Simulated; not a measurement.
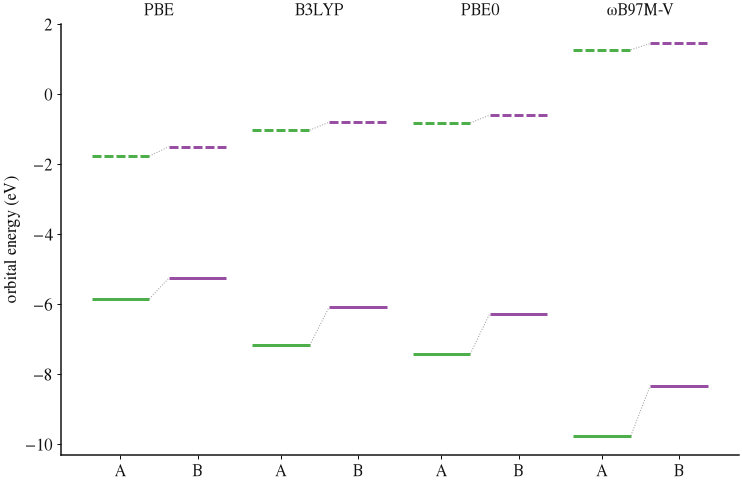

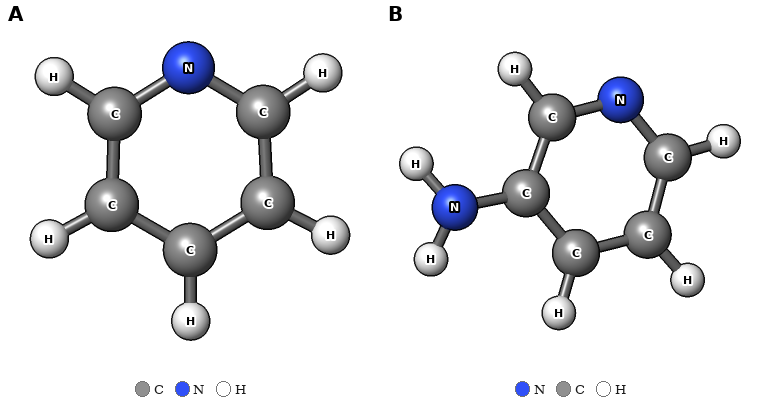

One change: A, C₅H₅N (SMILES c1ccncc1), becomes B, C₅H₆N₂ (SMILES Nc1cccnc1). H on C is replaced by NH₂. HOMO (solid) and LUMO (dashed) computed in def2-TZVPP at PBE0-D4/def2-TZVP geometries, both minima by their frequencies, gas phase. Empty levels above zero depend strongly on the basis.

Question: What does the change do to HOMO and LUMO?

Answer: PBE: the HOMO rises by 0.58 eV, the LUMO rises by 0.27 eV, and the separation goes from 4.07 to 3.76 eV. B3LYP: the HOMO rises by 1.09 eV, the LUMO rises by 0.22 eV, and the separation goes from 6.14 to 5.28 eV. PBE0: the HOMO rises by 1.14 eV, the LUMO rises by 0.22 eV, and the separation goes from 6.59 to 5.68 eV. ωB97M-V: the HOMO rises by 1.42 eV, the LUMO rises by 0.18 eV, and the separation goes from 11.02 to 9.78 eV.

Question: Do the functionals agree on the effect?

Answer: They agree on the direction for both levels; the HOMO shift lies between 0.58 and 1.42 eV and the LUMO shift between 0.18 and 0.27 eV, while the separations themselves differ by up to 6.9 eV between functionals.
